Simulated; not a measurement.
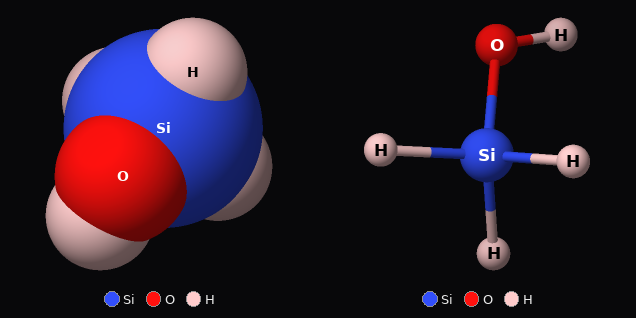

Two views of one molecule.

Computed geometry: PBE0-D4/def2-TZVP optimisation.

Identify the structure.

It has 6 atoms: 4 hydrogen, 1 oxygen and 1 silicon (H4OSi). This geometry has Cs symmetry. Coordination: 1 Si tetrahedral; 1 O bent.

The parts below concern this one geometry. Atoms keep their numbers from picture to picture.

Geometry

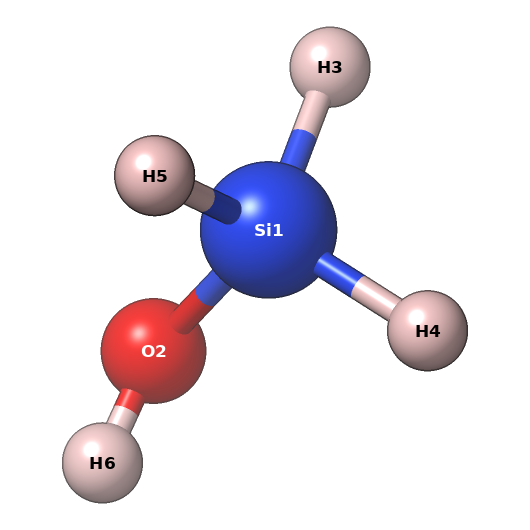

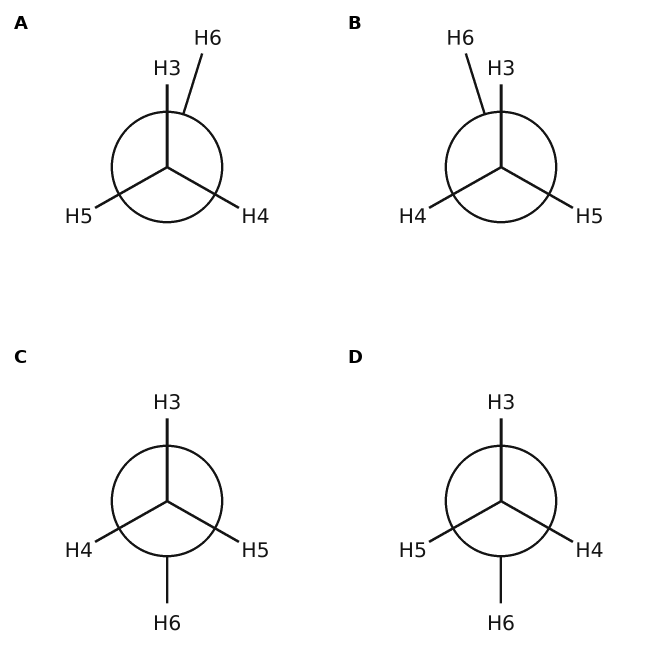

Atoms fade into the background with distance from the viewer. Bonds that would overlap in a projection are set slightly apart.

> Which Newman projection shows the view along Si1–O2, with Si1 in front?

D. The torsion angle H3–Si1–O2–H6 is 180°, antiperiplanar (anti).

Dipole moment

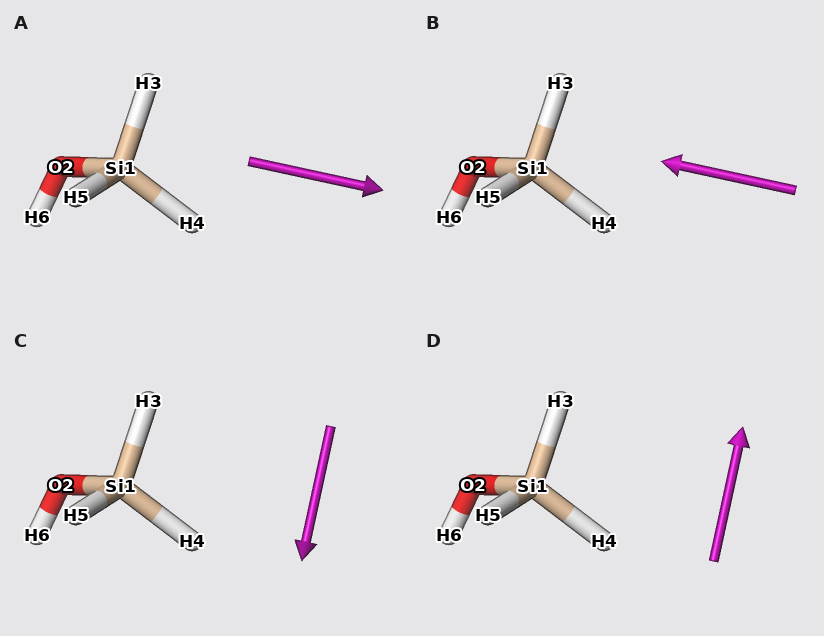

The same molecule four times, each with an arrow. Level of theory: RKS PBE0-D4/def2-TZVP.

> Which arrow points along the dipole moment, from the negative to the positive end?

C. The dipole moment is 1.36 D; it points from the side of H3 to the side of H6 (the outermost atoms at the two ends).

Thermal motion

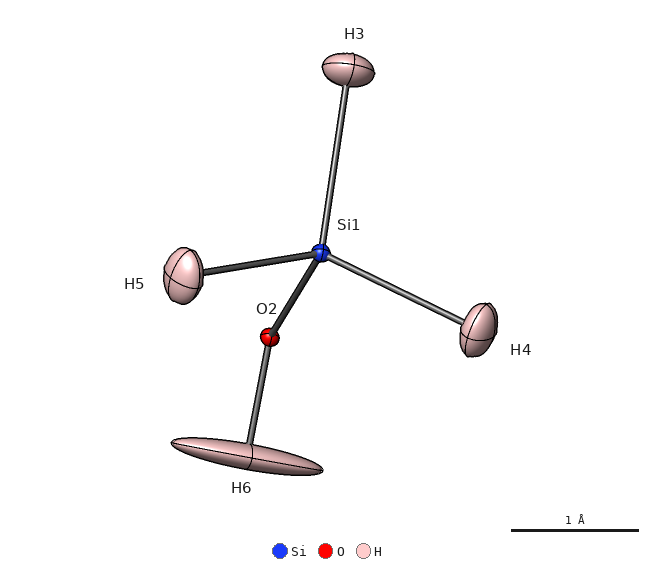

Displacement ellipsoids at the 50 % level, from the internal vibrations of the free molecule (harmonic, no overall translation or rotation; no half-axis is drawn under 0.075 Å). Vibrations computed with RKS PBE0-D4/def2-TZVP. Temperature: 298 K.

> Which atom has the largest mean-square displacement?

H6, with U_eq = 0.0606 Å².

> Does H6 move more along its bond or across it?

Across it: the root-mean-square amplitude is 0.065 Å along the bond and up to 0.397 Å across, since bending and torsion are softer than stretching.

List U_eq and the three principal root-mean-square amplitudes for each kind of atom.

```tsv
atom	U_eq (Å²)	rms amplitudes (Å)
Si1	0.00017	0.011, 0.011, 0.017
O2	0.00063	0.012, 0.029, 0.030
H3	0.0151	0.085, 0.135, 0.141
H4, H5	0.0153	0.086, 0.124, 0.152
H6	0.0606	0.065, 0.141, 0.397
```

Charges

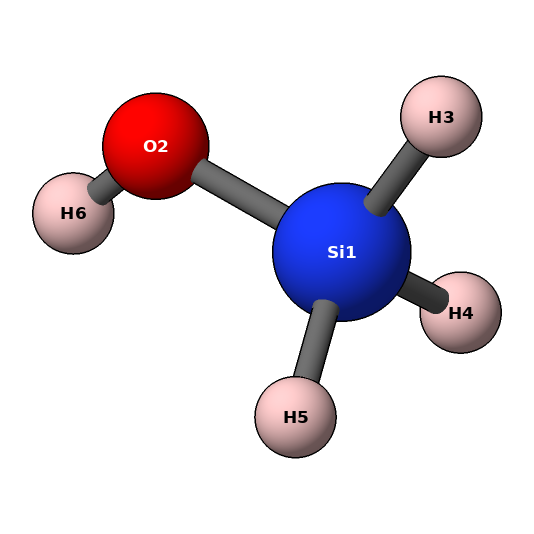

The questions are on Mulliken charges. Method: RKS PBE0-D4/def2-TZVP.

> Which atom carries the highest charge (most positive or least negative)?

Si1 (0.33 e).

> And the lowest?

O2 (−0.53 e).

Give the Mulliken charges atom by atom.

| atom | value (e) |
| --- | --- |
| Si1 | 0.33 |
| O2 | −0.53 |
| H3 | −0.03 |
| H4 | −0.05 |
| H5 | −0.05 |
| H6 | 0.32 |

Mulliken values depend strongly on the basis set and can even reverse the polarity of a bond.

Wall-clock times with 6 atoms in the input: PBE0-D4/def2-TZVP relaxation, 3.9 s; PBE0-D4/def2-TZVP vibrational analysis, 12 s. They ran on 4 threads of AMD EPYC 7R13. Launch command: `dft run in.yaml --threads 4 --pin off --events-out ev --progress --plain --max-ram 66560MiB --backend cpu`. The times give a sense of scale, and aren't a controlled comparison. The hosts were shared, and the program was a development build.
